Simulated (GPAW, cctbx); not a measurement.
# Spherical atoms fitted to a bonded crystal: HCl

HCl, cubic, space group Fm3̄m (No. 225); a = 4.527 Å. X-ray intensities were simulated from a density by PBE in GPAW (a 550 eV cutoff and 7 × 7 × 7 k-points), with known thermal motion and noise (60,000 counts for the strongest reflection, and 1.5 % on top), and then refined in cctbx with spherical atoms, as is usual. The goodness of fit tells how far the misfit exceeds the noise, for three ranges of the data; d is the spacing of the reflecting planes. On the right, in the same colours: how far the refined displacement parameters U lie from the true ones.

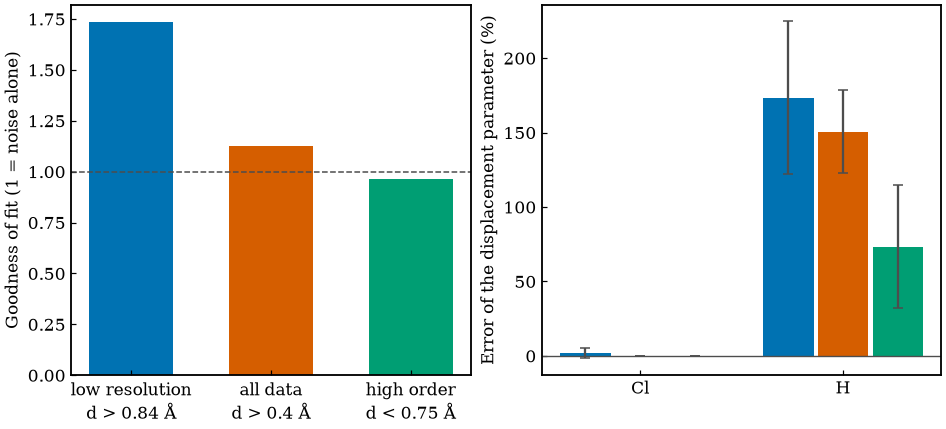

With the low-resolution data alone the goodness of fit is 1.7, with the high-order data 1.0. The shared and shifted outer electrons show at low angles; at high angles the cores do nearly all of the scattering, and they stay spherical. U of H comes out 173 % too large from the low-resolution data (0.0410 instead of 0.0150 Å²) and 73 % too large from the high-order data.

| data | unique reflections | goodness of fit | R1 (%) |
| --- | --- | --- | --- |
| low resolution | 11 | 1.73 | 0.36 |
| all data | 59 | 1.12 | 0.27 |
| high order | 44 | 0.97 | 0.21 |

The run says nothing on whether this crystal structure is the stable one.

Wall times of the underlying runs (HCl), on shared hosts:

| program | run | level | atoms | k-mesh | cutoff | hardware | runs | wall time |
| --- | --- | --- | --- | --- | --- | --- | --- | --- |
| GPAW | SCF and density | PBE | 2 | 7×7×7 | 550 eV | 4 MPI ranks of Arm Neoverse V1 | 1 | 3.8 s |
| cctbx | simulated reflections | – | – | – | – | 1 thread of Arm Neoverse V1 | 1 | 0.25 s |
| cctbx | refinement | – | – | – | – | 1 thread of Arm Neoverse V1 | 3 | 0.37 to 0.4 s each |

Each time is that of one step. Some steps read the files of earlier runs, which need not all be listed here.
